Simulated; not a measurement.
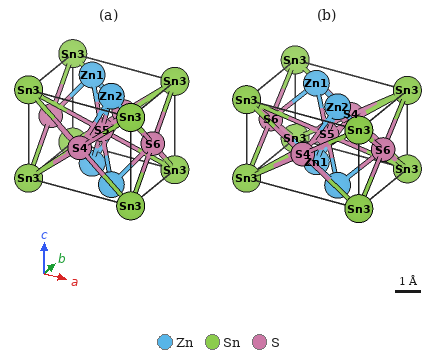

The structure of a crystal of Zn$_{2}$SnS$_{3}$ (built on the ScCo3B2 type) before (left) and after (right) a relaxation, at one scale.

A ball-and-stick model of the cell of the calculation, seen slightly off an axis.

Case: ScCo3B2 type (P6/mmm, No. 191).

These are results of DFT PBE, scalar-relativistic, plane waves, PAW, not measurements. Set-up: plane-wave cutoff 420 eV; k-point mesh 6 × 6 × 10; occupations gaussian; smearing width 0.1 eV; no spin polarisation; cell and atoms relaxed; force threshold 0.01 eV/Å; at most 80 steps.

Question: What changed between the two?

Answer: The atoms keep their places relative to the cell (all moves are under 0.005 Å). The drawn cell changes as follows: a = b 6.018 → 6.617 Å (+9.9 %), c 3.664 → 3.255 Å (−11.2 %); the volume changes by +7.4 %. Some distances before and after: Sn3–S4 3.523 → 3.687 Å, Zn1–S4 2.525 → 2.509 Å. Bond angles that change, for instance: Zn1–S5–Zn2 87.0° → 99.1°, S4–Zn1–S4 93.0° → 80.9°, Zn1–S5–Zn1 93.0° → 80.9°. The space group stays P6/mmm (No. 191). After 7 accepted moves (9 points after the start) the energy has fallen by 164 meV per atom. All forces vanish by symmetry, so only the cell relaxes. The pressure goes from 2.71 to 0.00 GPa. At 2 points the geometry stayed and the basis and grid were re-selected for the new cell (energy shift of 1.1 meV per atom at most each time). Cost: 2.2 min on 1 thread of Arm Neoverse V1, with other jobs on the host, peak memory 0.48 GiB.
